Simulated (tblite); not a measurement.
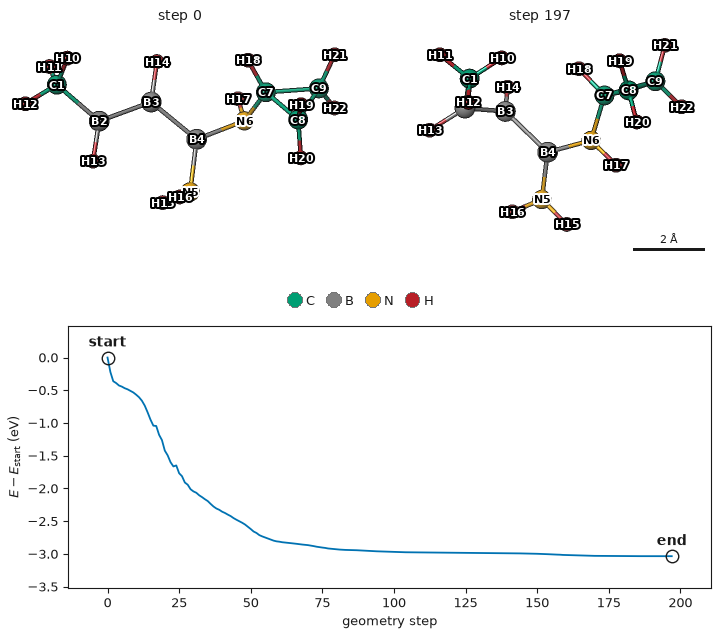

First and last geometry of a relaxation of C4H13B3N2, with the history of the run. Style: ball-and-stick. Shown face on.

Level of theory: GFN2-xTB geometry optimisation, gas phase (tblite 0.8.0). 

What do the curves and the structures tell?

It converged. After 197 geometry steps the energy has fallen by 3.034 eV. The largest move after the best rigid fit is that of H12, 2.71 Å. By element the largest moves are H 2.71 Å, C 1.72 Å, N 1.15 Å, B 0.98 Å. Among the contacts that change: B4–N6 1.537 → 1.414 Å, B4–N5 1.513 → 1.412 Å, B2–B3 1.657 → 1.610 Å, C9–H21 1.123 → 1.079 Å. Among the angles between lasting bonds that change: B4–N6–C7 108.9° → 126.5°, B4–N5–H16 106.7° → 123.4°, B4–N5–H15 108.2° → 123.7°. Among other motions, torsion angles change about B2–B3 by about 90°, B3–B4 by about 85°, C1–B2 by about 65°.

```tsv
step	E − E(0), eV
0	0.0000
1	-0.2214
2	-0.3619
3	-0.3897
4	-0.4273
5	-0.4442
6	-0.4686
7	-0.4853
8	-0.5094
9	-0.5333
10	-0.5675
20	-1.4217
30	-2.0446
40	-2.3541
49	-2.5846
59	-2.8071
69	-2.8602
79	-2.9260
89	-2.9471
99	-2.9673
108	-2.9758
118	-2.9792
128	-2.9826
138	-2.9887
148	-2.9949
158	-3.0113
167	-3.0246
177	-3.0320
187	-3.0335
197	-3.0339
```

The GFN2-xTB geometry optimisation behind this (22 atoms in its input) needed 1.4 s of wall time on one thread of Arm Neoverse V2, with a peak memory of 0.18 GiB. The host was shared, so the time is rough.
